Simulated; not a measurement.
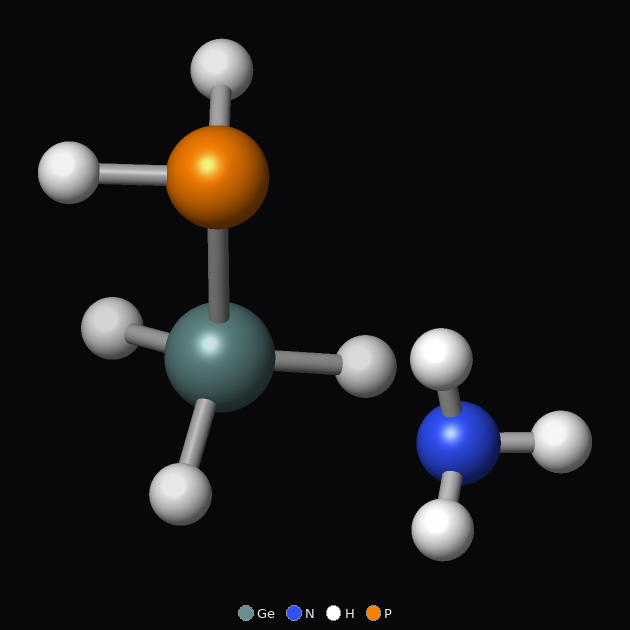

A ball-and-stick model of a molecule. Every bond is drawn as one stick, whatever its order.

The computed structure is the end point of a PBE0-D4/def2-TZVP optimisation.

What does the picture show?

It has 11 atoms: 1 germanium, 8 hydrogen, 1 nitrogen and 1 phosphorus (GeH₈NP). Judged by distances it falls into 2 fragments: GeH5P, NH3. Coordination: 1 Ge tetrahedral; 1 N trigonal pyramidal; 1 P trigonal pyramidal.

The PBE0-D4/def2-TZVP run behind this (11 atoms in its input) took 3.1 min (wall time) on 4 threads of AMD EPYC. The host was shared, and the program was a development build.
